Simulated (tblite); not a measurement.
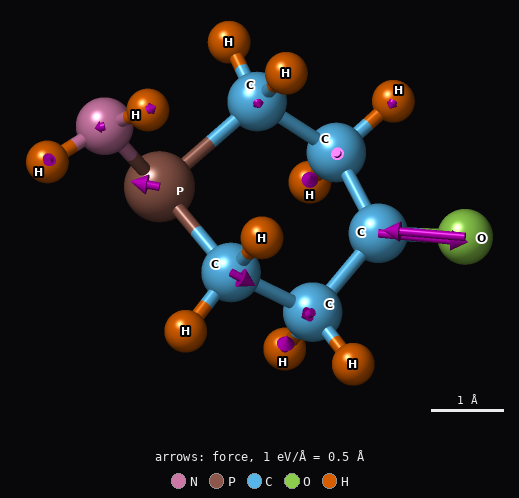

Starting geometry of C$_{5}$H$_{10}$NOP with the computed forces as purple arrows. The picture is a ball-and-stick view, seen at a tilt.

Method: tblite, GFN2-xTB geometry optimisation, gas phase. 

What follows when this structure is relaxed?

Answer. It isn't relaxed: the largest force vector, on a C atom, is 2.55 eV/Å. The final displacements have little in common with the starting forces (cosine between the two patterns 0.17). After 50 geometry steps the energy has fallen by 3.34 kcal/mol. An H atom moves most after the best rigid fit: 0.34 Å. By element the largest moves are H 0.34 Å, O 0.09 Å, C 0.07 Å, N 0.05 Å, P 0.05 Å. Near-neighbour distances that change, for instance: C–O 1.241 → 1.205 Å, C–P 1.844 → 1.874 Å, C–H 1.111 → 1.093 Å, N–P 1.707 → 1.696 Å. Among the angles between lasting bonds that change: C–C–C 118.2° → 114.8°, C–P–C 97.3° → 93.9°, H–N–H 106.9° → 110.2°. The run took 0.27 s on 1 thread of Arm Neoverse V2, with other jobs on the host.
